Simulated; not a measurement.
**Geometry relaxation, with input and output: AlGa₂P₃ (part 1 of 2)**

- system: AlGa₂P₃ (6 atoms in the cell)
- method: DFT, PBEsol, plane waves, PAW, no spin polarisation

The structure was built on a prototype by a generator; it need not be a known phase.

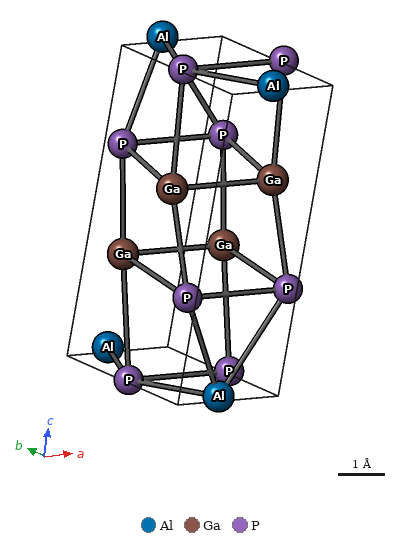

*The starting structure (ball-and-stick view of the cell of the calculation, set on other vectors, seen slightly off an axis). An atom can appear more than once, as a periodic image.*

## The input
```yaml
crystal:
  lattice:
    - [2.5730731946, -7.5200000145, -0.1038364949]
    - [2.6048694812, 7.530947726, 0.1233022471]
    - [0.009467104, 0.0380350609, 2.4740595162]
  atoms:
    - { symbol: Al, position: [-0.0028932166, -0.015946676, 0.4163066049] }
    - { symbol: Ga, position: [0.6731777877, 0.2988812635, 0.023860106] }
    - { symbol: Ga, position: [0.2953537546, 0.6533092082, -0.0223837989] }
    - { symbol: P, position: [0.2152619409, 0.8887395384, 0.0412410819] }
    - { symbol: P, position: [0.873493694, 0.1644622513, -0.0139064718] }
    - { symbol: P, position: [0.4933626389, 0.4949943135, 0.0683585606] }
kpoints:
  mp_grid: { grid: [4, 4, 8] }
hamiltonian:
  xc: pbesol
scf:
  occupations: { method: fermi_dirac, width: 0.05 }
relax:
  f_tol: 0.01
  cell: {}
  max_steps: 120
```

Machine: 2 threads of Intel Xeon (Granite Rapids), 32 GiB of memory available, shared host.

Launched with:
```bash
dft run input.yaml --threads 2 --pin off --max-ram 2211MiB --backend cpu --events-out ev --progress --plain --runs-dir out
```

## Log
```
Engine: dft, x86_64-unknown-linux-gnu
Pseudopotentials: kind: paw
Pseudopotential: Al, paw, valence charge 3, recommended cutoff 420 eV (normal), Al.paw
Pseudopotential: Ga, paw, valence charge 13, recommended cutoff 420 eV (normal), Ga.paw
Pseudopotential: P, paw, valence charge 5, recommended cutoff 420 eV (normal), P.paw
Functional definition: PBEsol
  exchange = pbesol_x
  correlation = pbesol_c
Crystal: 6 atoms, lattice volume = 96.381 Å³
Basis set: ecut = 420 eV, 1867 PW (Γ), exchange–correlation on 108×108×36 points (8 copies of the dense FFT grid, shifted against one another)
Bands: 28, of which v1, the nominal top of the filled ones, is band 22 counted from 1 (21 counted from 0)
Symmetry: 1 space group operations
Space group: P1 (ITA 1), of the structure as read, at distance tolerance 4.6e-5 Å
k-points: 68 of 128 (time reversal used)
Non-local potential: Al, projectors of the file, l = 0: 2, l = 1: 2, l = 2: 1
Non-local potential: Ga, projectors of the file, l = 0: 2, l = 1: 2, l = 2: 3, l = 3: 1
Non-local potential: P, projectors of the file, l = 0: 2, l = 1: 2, l = 2: 2
PAW form: soft (Blöchl's): semilocal exchange-correlation on the pseudo side does not see the compensation charge
PAW frozen core: Al, regenerated for the run's functional, and the local potential with it (the file was generated under x = pbe(κ = 0.804, μ = 0.2195149727645171), c = pbe(β = 0.06672455060314922))
PAW frozen core: Ga, regenerated for the run's functional, and the local potential with it (the file was generated under x = pbe(κ = 0.804, μ = 0.2195149727645171), c = pbe(β = 0.06672455060314922))
PAW frozen core: P, regenerated for the run's functional, and the local potential with it (the file was generated under x = pbe(κ = 0.804, μ = 0.2195149727645171), c = pbe(β = 0.06672455060314922))
PAW one-centre angular grid: Al, 110 points (default); XC on 64 Gauss nodes
PAW one-centre angular grid: Ga, 590 points (default); XC on 64 Gauss nodes
PAW one-centre angular grid: P, 110 points (default); XC on 64 Gauss nodes
Initial density: superposition of atomic densities (neutral atoms: chi_scale 0, normalization atom), corrected by the library's trained network
Initial wavefunctions: pseudopotential atomic-orbital guess
Functional: x = pbesol(κ = 0.804, μ = 0.12345679012345678), c = pbesol(β = 0.046)
SCF iter   1: F=—  HF=-10230.004202 eV  |F-HF|=—  |Δ(HF+E_count)|=         —  Δρ=7.10e-3  dr2=1.47e-1  ethr=1.77e-3  ⟨swp⟩=8.0  Hψ=9832  notcnv=0
preconditioner: auto → Kerker (q_TF=auto, 2.394 Å⁻¹)  [metal: Δε(μ)=0.031 eV  Ē_g=12.524 eV  σ=0.050 eV  W_gap=0.15  n_scr=12 (ndim 8)  ℏωp=25.1 eV  f_vac=0.000  D(μ)=2.53/eV (n_scr^D=12)]
SCF iter   2: F=—  HF=-10229.982796 eV  |F-HF|=—  |Δ(HF+E_count)|=   2.14e-2  Δρ=3.05e-3  dr2=1.26e-2  ethr=3.34e-4  ⟨swp⟩=1.9  Hψ=2589  notcnv=0  defer=27
SCF iter   3: F=—  HF=-10229.980304 eV  |F-HF|=—  |Δ(HF+E_count)|=   2.49e-3  Δρ=1.19e-3  dr2=1.39e-3  ethr=2.87e-5  ⟨swp⟩=1.4  Hψ=1950  notcnv=0  defer=40
SCF iter   4: F=—  HF=-10229.979958 eV  |F-HF|=—  |Δ(HF+E_count)|=   3.47e-4  Δρ=2.14e-4  dr2=5.49e-5  ethr=3.16e-6  ⟨swp⟩=2.4  Hψ=2698  notcnv=0  defer=40
SCF iter   5: F=—  HF=-10229.979947 eV  |F-HF|=—  |Δ(HF+E_count)|=   1.10e-5  Δρ=1.02e-4  dr2=1.02e-5  ethr=1.25e-7  ⟨swp⟩=2.1  Hψ=3341  notcnv=0  defer=41
SCF iter   6: F=—  HF=-10229.979939 eV  |F-HF|=—  |Δ(HF+E_count)|=   7.64e-6  Δρ=4.83e-5  dr2=1.83e-6  ethr=2.33e-8  ⟨swp⟩=2.0  Hψ=3382  notcnv=0  defer=41
SCF iter   7: F=—  HF=-10229.979938 eV  |F-HF|=—  |Δ(HF+E_count)|=   6.30e-7  Δρ=1.05e-5  dr2=1.48e-7  ethr=4.15e-9  ⟨swp⟩=2.4  Hψ=3220  notcnv=0  defer=41
SCF iter   8: F=-10229.979938 eV  HF=-10229.979938 eV  |F-HF|=2.44e-9  |Δ(HF+E_count)|=   1.34e-9  Δρ=2.18e-6  dr2=6.21e-9  ethr=2.27e-10  ⟨swp⟩=4.1  Hψ=6327  notcnv=0
SCF 1 converged in 8 iterations: F = -10229.979938 eV  dr2 = 6.21e-9
  greatest PAW one-centre occupation: 0.994 electrons in one spin orbital (limit 2), on the Ga atom at site 2 (counted from 0), in its partial waves of l = 2
relax step   1: F+E_penalty+E_count = -10229.97993845 eV  Δ(F+E_penalty+E_count) = +0.000e0 eV  max|allowed force component| = 1.568e0 eV/Å  Δτ_max = 0.0000 Å  P = +4.029 GPa  Ω = 96.381 Å³  (8 SCF iters, dr2 threshold 1.00e-7 eV, accepted)
Crystal: 6 atoms, lattice volume = 95.495 Å³
Basis set: ecut = 420 eV, 1883 PW (Γ), exchange–correlation on 108×108×36 points (8 copies of the dense FFT grid, shifted against one another)
Initial density: handed on by an earlier stage of this run
Initial wavefunctions: those handed on with the density
iter 1 solved again at ethr=7.85e-4 eV; its pass at ethr=3.10e-3 eV (dr2=3.45e-1 eV) is discarded
SCF iter   1: F=—  HF=-10230.631489 eV  |F-HF|=—  |Δ(HF+E_count)|=         —  Δρ=1.21e-2  dr2=3.52e-1  ethr=7.85e-4  ⟨swp⟩=1.2  Hψ=12409  notcnv=0
preconditioner: auto → Kerker (q_TF=auto, 2.398 Å⁻¹)  [metal: Δε(μ)=0.023 eV  Ē_g=12.559 eV  σ=0.050 eV  W_gap=0.11  n_scr=12 (ndim 8)  ℏωp=25.2 eV  f_vac=0.000  D(μ)=2.96/eV (n_scr^D=12)]
SCF iter   2: F=—  HF=-10230.594508 eV  |F-HF|=—  |Δ(HF+E_count)|=   3.70e-2  Δρ=6.37e-3  dr2=8.32e-2  ethr=7.85e-4  ⟨swp⟩=2.0  Hψ=2199  notcnv=0  defer=2
SCF iter   3: F=—  HF=-10230.582221 eV  |F-HF|=—  |Δ(HF+E_count)|=   1.23e-2  Δρ=1.34e-3  dr2=4.96e-3  ethr=1.89e-4  ⟨swp⟩=2.8  Hψ=2540  notcnv=0  defer=5
SCF iter   4: F=—  HF=-10230.581673 eV  |F-HF|=—  |Δ(HF+E_count)|=   5.48e-4  Δρ=5.11e-4  dr2=2.48e-4  ethr=1.13e-5  ⟨swp⟩=2.0  Hψ=3388  notcnv=0  defer=5
SCF iter   5: F=—  HF=-10230.581527 eV  |F-HF|=—  |Δ(HF+E_count)|=   1.46e-4  Δρ=2.92e-4  dr2=8.43e-5  ethr=5.63e-7  ⟨swp⟩=2.0  Hψ=3374  notcnv=0  defer=5
SCF iter   6: F=—  HF=-10230.581492 eV  |F-HF|=—  |Δ(HF+E_count)|=   3.50e-5  Δρ=1.03e-4  dr2=2.01e-5  ethr=1.92e-7  ⟨swp⟩=2.0  Hψ=2607  notcnv=0  defer=5
SCF iter   7: F=—  HF=-10230.581488 eV  |F-HF|=—  |Δ(HF+E_count)|=   4.52e-6  Δρ=2.32e-5  dr2=8.18e-7  ethr=4.57e-8  ⟨swp⟩=2.0  Hψ=3352  notcnv=0  defer=5
SCF iter   8: F=-10230.581488 eV  HF=-10230.581488 eV  |F-HF|=2.57e-7  |Δ(HF+E_count)|=   6.83e-8  Δρ=1.28e-5  dr2=1.03e-7  ethr=1.36e-9  ⟨swp⟩=4.7  Hψ=7052  notcnv=0
SCF 2 converged in 8 iterations: F = -10230.581488 eV  dr2 = 1.03e-7
[... from here on the iterations of each SCF are left out, up to the last one ...]
relax step   2: F+E_penalty+E_count = -10230.58148761 eV  Δ(F+E_penalty+E_count) = -6.015e-1 eV  max|allowed force component| = 8.544e-1 eV/Å  Δτ_max = 0.1949 Å  P = +2.307 GPa  Ω = 95.495 Å³  energy of the carried Pulay correction = +2.464e-4 eV  (8 SCF iters, dr2 threshold 6.00e-7 eV, accepted)
Crystal: 6 atoms, lattice volume = 94.801 Å³
Basis set: ecut = 420 eV, 1881 PW (Γ), exchange–correlation on 108×108×36 points (8 copies of the dense FFT grid, shifted against one another)
preconditioner: auto → Kerker (q_TF=auto, 2.401 Å⁻¹)  [metal: Δε(μ)=0.028 eV  Ē_g=12.615 eV  σ=0.050 eV  W_gap=0.14  n_scr=12 (ndim 8)  ℏωp=25.3 eV  f_vac=0.000  D(μ)=2.40/eV (n_scr^D=12)]
SCF 3 converged in 7 iterations: F = -10231.063169 eV  dr2 = 2.19e-7
relax step   3: F+E_penalty+E_count = -10231.06316863 eV  Δ(F+E_penalty+E_count) = -4.817e-1 eV  max|allowed force component| = 6.233e-1 eV/Å  Δτ_max = 0.1953 Å  P = +1.543 GPa  Ω = 94.801 Å³  energy of the carried Pulay correction = +4.407e-4 eV  (7 SCF iters, dr2 threshold 6.00e-7 eV, accepted)
Crystal: 6 atoms, lattice volume = 94.492 Å³
Basis set: ecut = 420 eV, 1869 PW (Γ), exchange–correlation on 108×108×36 points (8 copies of the dense FFT grid, shifted against one another)
preconditioner: auto → Kerker (q_TF=auto, 2.402 Å⁻¹)  [metal: Δε(μ)=0.020 eV  Ē_g=12.665 eV  σ=0.050 eV  W_gap=0.10  n_scr=14 (ndim 8)  ℏωp=25.3 eV  f_vac=0.000  D(μ)=1.72/eV (n_scr^D=8)]
SCF 4 converged in 8 iterations: F = -10231.352777 eV  dr2 = 1.72e-8
relax step   4: F+E_penalty+E_count = -10231.35277739 eV  Δ(F+E_penalty+E_count) = -2.896e-1 eV  max|allowed force component| = 3.835e-1 eV/Å  Δτ_max = 0.1960 Å  P = +1.887 GPa  Ω = 94.492 Å³  energy of the carried Pulay correction = +5.278e-4 eV  (8 SCF iters, dr2 threshold 6.00e-7 eV, accepted)
Crystal: 6 atoms, lattice volume = 96.212 Å³
Basis set: ecut = 420 eV, 1895 PW (Γ), exchange–correlation on 108×108×36 points (8 copies of the dense FFT grid, shifted against one another)
preconditioner: auto → Kerker (q_TF=auto, 2.395 Å⁻¹)  [metal: Δε(μ)=0.064 eV  Ē_g=12.627 eV  σ=0.050 eV  W_gap=0.30  n_scr=14 (ndim 8)  ℏωp=25.1 eV  f_vac=0.000  D(μ)=1.79/eV (n_scr^D=12)]
SCF 5 converged in 8 iterations: F = -10231.441074 eV  dr2 = 5.79e-8
relax step   5: F+E_penalty+E_count = -10231.44107429 eV  Δ(F+E_penalty+E_count) = -8.830e-2 eV  max|allowed force component| = 2.275e-1 eV/Å  Δτ_max = 0.1948 Å  P = -0.012 GPa  Ω = 96.212 Å³  energy of the carried Pulay correction = +4.677e-5 eV  (8 SCF iters, dr2 threshold 6.00e-7 eV, accepted)
Crystal: 6 atoms, lattice volume = 95.791 Å³
Basis set: ecut = 420 eV, 1897 PW (Γ), exchange–correlation on 108×108×36 points (8 copies of the dense FFT grid, shifted against one another)
preconditioner: auto → Kerker (q_TF=auto, 2.397 Å⁻¹)  [metal: Δε(μ)=0.066 eV  Ē_g=12.657 eV  σ=0.050 eV  W_gap=0.32  n_scr=14 (ndim 8)  ℏωp=25.2 eV  f_vac=0.000  D(μ)=1.89/eV (n_scr^D=12)]
SCF 6 converged in 7 iterations: F = -10231.480420 eV  dr2 = 1.24e-7
relax step   6: F+E_penalty+E_count = -10231.48041988 eV  Δ(F+E_penalty+E_count) = -3.935e-2 eV  max|allowed force component| = 1.569e-1 eV/Å  Δτ_max = 0.1161 Å  P = +0.545 GPa  Ω = 95.791 Å³  energy of the carried Pulay correction = +1.637e-4 eV  (7 SCF iters, dr2 threshold 6.00e-7 eV, accepted)
Crystal: 6 atoms, lattice volume = 96.485 Å³
Basis set: ecut = 420 eV, 1919 PW (Γ), exchange–correlation on 108×108×36 points (8 copies of the dense FFT grid, shifted against one another)
preconditioner: auto → Kerker (q_TF=auto, 2.394 Å⁻¹)  [metal: Δε(μ)=0.125 eV  Ē_g=12.629 eV  σ=0.050 eV  W_gap=0.50  n_scr=14 (ndim 8)  ℏωp=25.1 eV  f_vac=0.000  D(μ)=1.67/eV (n_scr^D=6)]
SCF 7 converged in 7 iterations: F = -10231.492212 eV  dr2 = 1.25e-7
relax step   7: F+E_penalty+E_count = -10231.49221228 eV  Δ(F+E_penalty+E_count) = -1.179e-2 eV  max|allowed force component| = 1.064e-1 eV/Å  Δτ_max = 0.0641 Å  P = -0.340 GPa  Ω = 96.485 Å³  energy of the carried Pulay correction = -2.878e-5 eV  (7 SCF iters, dr2 threshold 6.00e-7 eV, accepted)
Crystal: 6 atoms, lattice volume = 95.930 Å³
Basis set: ecut = 420 eV, 1879 PW (Γ), exchange–correlation on 108×108×36 points (8 copies of the dense FFT grid, shifted against one another)
preconditioner: auto → Kerker (q_TF=auto, 2.396 Å⁻¹)  [metal: Δε(μ)=0.088 eV  Ē_g=12.645 eV  σ=0.050 eV  W_gap=0.41  n_scr=14 (ndim 8)  ℏωp=25.1 eV  f_vac=0.000  D(μ)=1.61/eV (n_scr^D=6)]
SCF 8 converged in 6 iterations: F = -10231.483353 eV  dr2 = 2.12e-7
relax step   8: F+E_penalty+E_count = -10231.48335342 eV  Δ(F+E_penalty+E_count) = +8.859e-3 eV  max|allowed force component| = 8.283e-2 eV/Å  Δτ_max = 0.0342 Å  P = +0.236 GPa  Ω = 95.930 Å³  energy of the carried Pulay correction = +1.251e-4 eV  (6 SCF iters, dr2 threshold 6.00e-7 eV, rejected (line search))
Crystal: 6 atoms, lattice volume = 96.173 Å³
Basis set: ecut = 420 eV, 1903 PW (Γ), exchange–correlation on 108×108×36 points (8 copies of the dense FFT grid, shifted against one another)
preconditioner: auto → Kerker (q_TF=auto, 2.395 Å⁻¹)  [metal: Δε(μ)=0.063 eV  Ē_g=12.637 eV  σ=0.050 eV  W_gap=0.29  n_scr=14 (ndim 8)  ℏωp=25.1 eV  f_vac=0.000  D(μ)=1.84/eV (n_scr^D=12)]
SCF 9 converged in 10 iterations: F = -10231.501303 eV  dr2 = 2.78e-11
relax step   9: F+E_penalty+E_count = -10231.50130348 eV  Δ(F+E_penalty+E_count) = -9.091e-3 eV  max|allowed force component| = 5.948e-2 eV/Å  Δτ_max = 0.0445 Å  P = -0.100 GPa  Ω = 96.173 Å³  energy of the carried Pulay correction = +5.756e-5 eV  (10 SCF iters, accepted)
Crystal: 6 atoms, lattice volume = 96.058 Å³
preconditioner: auto → Kerker (q_TF=auto, 2.395 Å⁻¹)  [metal: Δε(μ)=0.026 eV  Ē_g=12.636 eV  σ=0.050 eV  W_gap=0.13  n_scr=14 (ndim 8)  ℏωp=25.1 eV  f_vac=0.000  D(μ)=1.87/eV (n_scr^D=12)]
SCF 10 converged in 6 iterations: F = -10231.502049 eV  dr2 = 6.46e-8
relax step  10: F+E_penalty+E_count = -10231.50204933 eV  Δ(F+E_penalty+E_count) = -7.458e-4 eV  max|allowed force component| = 4.434e-2 eV/Å  Δτ_max = 0.0150 Å  P = +0.137 GPa  Ω = 96.058 Å³  energy of the carried Pulay correction = +8.959e-5 eV  (6 SCF iters, dr2 threshold 3.92e-7 eV, accepted)
Crystal: 6 atoms, lattice volume = 96.131 Å³
preconditioner: auto → Kerker (q_TF=auto, 2.395 Å⁻¹)  [metal: Δε(μ)=0.034 eV  Ē_g=12.635 eV  σ=0.050 eV  W_gap=0.17  n_scr=14 (ndim 8)  ℏωp=25.1 eV  f_vac=0.000  D(μ)=1.86/eV (n_scr^D=12)]
SCF 11 converged in 5 iterations: F = -10231.502565 eV  dr2 = 8.67e-8
relax step  11: F+E_penalty+E_count = -10231.50256488 eV  Δ(F+E_penalty+E_count) = -5.155e-4 eV  max|allowed force component| = 2.496e-3 eV/Å  Δτ_max = 0.0063 Å  P = +0.010 GPa  Ω = 96.131 Å³  energy of the carried Pulay correction = +6.940e-5 eV  (5 SCF iters, dr2 threshold 1.89e-7 eV, accepted)
Basis set: ecut = 420 eV, 1903 PW (Γ), exchange–correlation on 100×100×40 points (8 copies of the dense FFT grid, shifted against one another)
Initial wavefunctions: pseudopotential atomic-orbital guess (no wavefunctions were taken with the density)
preconditioner: auto → Kerker (q_TF=auto, 2.395 Å⁻¹)  [metal: Δε(μ)=0.034 eV  Ē_g=12.633 eV  σ=0.050 eV  W_gap=0.17  n_scr=14 (ndim 8)  ℏωp=25.1 eV  f_vac=0.000  D(μ)=1.85/eV (n_scr^D=12)]
SCF 12 converged in 7 iterations: F = -10231.505834 eV  dr2 = 4.07e-11
relax step  12: F+E_penalty+E_count = -10231.50583413 eV  Δ(F+E_penalty+E_count) = -3.269e-3 eV  max|allowed force component| = 2.683e-3 eV/Å  Δτ_max = 0.0000 Å  P = +0.073 GPa  Ω = 96.131 Å³  stress off target by 2.02e-1 GPa  SCF on the basis re-selected at this cell (its energy is not comparable with the rows above)  (7 SCF iters)
basis re-selected at this cell: Δ(F+E_penalty+E_count) = -3.269e-3 eV, ΔP = +0.062 GPa vs the last step (what re-selecting the basis moved, of the pressure what is left beyond the Pulay correction that the steps carried, after the strain that the cell walked since its last selection, with what the two solves' SCF thresholds leave and, on support functions, any second-order correction that the steps lacked; it is no measure of the basis error at this ecutwfc). The dense FFT grid was sized anew with the basis: this SCF ran on 50×50×20 points, the steps before it on 54×54×18, so part of this shift can come from that change (see relax.cell in the input reference). This SCF's stress stands 2.02e-1 GPa from its target on what of the cell is left free (relax.cell.stress_tol is 5.00e-2 GPa) and its largest allowed force component is 2.68e-3 eV/Å (relax.f_tol is 1.00e-2 eV/Å): not within both, so this SCF does not close the relaxation
Crystal: 6 atoms, lattice volume = 96.203 Å³
Basis set: ecut = 420 eV, 1907 PW (Γ), exchange–correlation on 100×100×40 points (8 copies of the dense FFT grid, shifted against one another)
preconditioner: auto → Kerker (q_TF=auto, 2.395 Å⁻¹)  [metal: Δε(μ)=0.033 eV  Ē_g=12.628 eV  σ=0.050 eV  W_gap=0.16  n_scr=14 (ndim 8)  ℏωp=25.1 eV  f_vac=0.000  D(μ)=1.88/eV (n_scr^D=12)]
SCF 13 converged in 4 iterations: F = -10231.505891 eV  dr2 = 4.34e-8
relax step  13: F+E_penalty+E_count = -10231.50589103 eV  Δ(F+E_penalty+E_count) = -5.689e-5 eV  max|allowed force component| = 1.925e-3 eV/Å  Δτ_max = 0.0016 Å  P = +0.012 GPa  Ω = 96.203 Å³  energy of the carried Pulay correction = -2.019e-5 eV  (4 SCF iters, dr2 threshold 1.02e-7 eV, accepted)
Crystal: 6 atoms, lattice volume = 96.216 Å³
preconditioner: auto → Kerker (q_TF=auto, 2.395 Å⁻¹)  [metal: Δε(μ)=0.031 eV  Ē_g=12.627 eV  σ=0.050 eV  W_gap=0.15  n_scr=14 (ndim 8)  ℏωp=25.1 eV  f_vac=0.000  D(μ)=1.88/eV (n_scr^D=12)]
SCF 14 converged in 5 iterations: F = -10231.505913 eV  dr2 = 2.97e-9
relax step  14: F+E_penalty+E_count = -10231.50591293 eV  Δ(F+E_penalty+E_count) = -2.190e-5 eV  max|allowed force component| = 8.185e-4 eV/Å  Δτ_max = 0.0028 Å  P = +0.000 GPa  Ω = 96.216 Å³  energy of the carried Pulay correction = -2.383e-5 eV  (5 SCF iters, dr2 threshold 8.31e-9 eV, accepted)
Crystal: 6 atoms, lattice volume = 96.225 Å³
Basis set: ecut = 420 eV, 1915 PW (Γ), exchange–correlation on 100×100×40 points (8 copies of the dense FFT grid, shifted against one another)
preconditioner: auto → Kerker (q_TF=auto, 2.395 Å⁻¹)  [metal: Δε(μ)=0.021 eV  Ē_g=12.625 eV  σ=0.050 eV  W_gap=0.10  n_scr=14 (ndim 8)  ℏωp=25.1 eV  f_vac=0.000  D(μ)=1.85/eV (n_scr^D=12)]
SCF 15 converged in 8 iterations: F = -10231.505941 eV  dr2 = 3.30e-12
relax step  15: F+E_penalty+E_count = -10231.50594131 eV  Δ(F+E_penalty+E_count) = -2.839e-5 eV  max|allowed force component| = 3.386e-3 eV/Å  Δτ_max = 0.0071 Å  P = -0.012 GPa  Ω = 96.225 Å³  energy of the carried Pulay correction = -2.666e-5 eV  (8 SCF iters, accepted)
iter 1 solved again at ethr=8.37e-7 eV; its pass at ethr=3.10e-3 eV (dr2=3.68e-4 eV) is discarded
SCF iter   1: F=—  HF=-10231.505973 eV  |F-HF|=—  |Δ(HF+E_count)|=         —  Δρ=1.35e-4  dr2=3.66e-7  ethr=8.37e-7  ⟨swp⟩=2.8  Hψ=14286  notcnv=0
eigensolver tolerance schedule: the retry pair's looser diagonalisation over-reported the residual by 1006.81 of it (diagonalisation noise at 0.37 of the residual, at the tolerance the schedule requests for it); recorded, not acted on — ethr = c·dr2/N_el stays at c = 1.0e-1
SCF iter   2: F=—  HF=-10231.505965 eV  |F-HF|=—  |Δ(HF+E_count)|=   7.97e-6  Δρ=6.86e-5  dr2=9.52e-8  ethr=8.31e-10  ⟨swp⟩=2.8  Hψ=3547  notcnv=0
SCF iter   3: F=—  HF=-10231.505969 eV  |F-HF|=—  |Δ(HF+E_count)|=   4.46e-6  Δρ=3.51e-6  dr2=4.44e-9  ethr=2.16e-10  ⟨swp⟩=2.0  Hψ=2872  notcnv=0
SCF iter   4: F=—  HF=-10231.505969 eV  |F-HF|=—  |Δ(HF+E_count)|=   3.09e-9  Δρ=3.25e-7  dr2=7.03e-11  ethr=1.01e-11  ⟨swp⟩=2.0  Hψ=3455  notcnv=0
SCF iter   5: F=-10231.505969 eV  HF=-10231.505969 eV  |F-HF|=1.09e-11  |Δ(HF+E_count)|=  4.91e-11  Δρ=1.12e-7  dr2=1.27e-11  ethr=1.00e-12  ⟨swp⟩=4.0  Hψ=6705  notcnv=0
SCF 16 converged in 5 iterations: F = -10231.505969 eV  dr2 = 1.27e-11
relax step  16: F+E_penalty+E_count = -10231.50596904 eV  Δ(F+E_penalty+E_count) = -2.773e-5 eV  max|allowed force component| = 3.386e-3 eV/Å  Δτ_max = 0.0000 Å  P = -0.012 GPa  Ω = 96.225 Å³  stress off target by 4.41e-2 GPa  SCF on the basis re-selected at this cell (its energy is not comparable with the rows above)  (5 SCF iters)
```

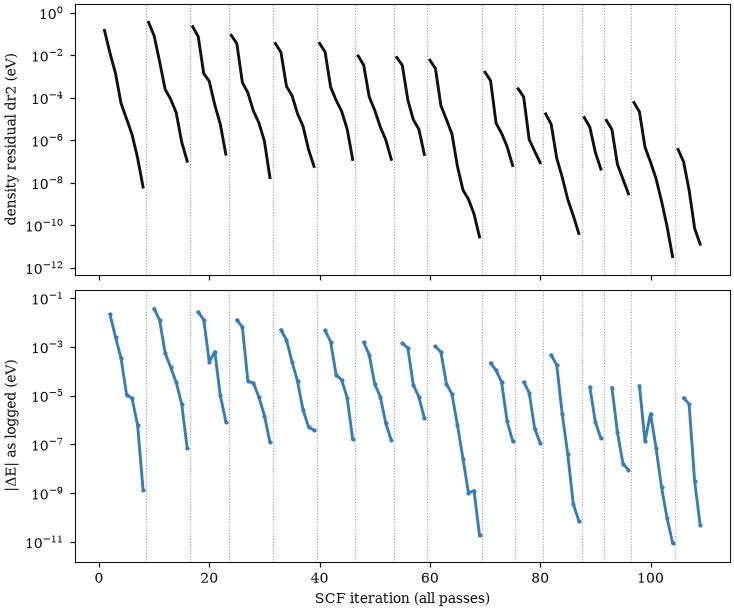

*Convergence of the self-consistent field: density residual dr2 and size of the energy change against the SCF iteration. The dotted lines part the SCF passes of the relaxation: geometry steps, rejected trials and re-solves on a re-selected basis.*

The 16 passes take 4 to 10 iterations each, 109 in all.

Cost: the PBEsol relaxation behind this (6 atoms in its input) needed 90 s of wall time on 2 threads of Intel Xeon 6975P-C (Granite Rapids). The machine was shared with other jobs. The program was a development build.
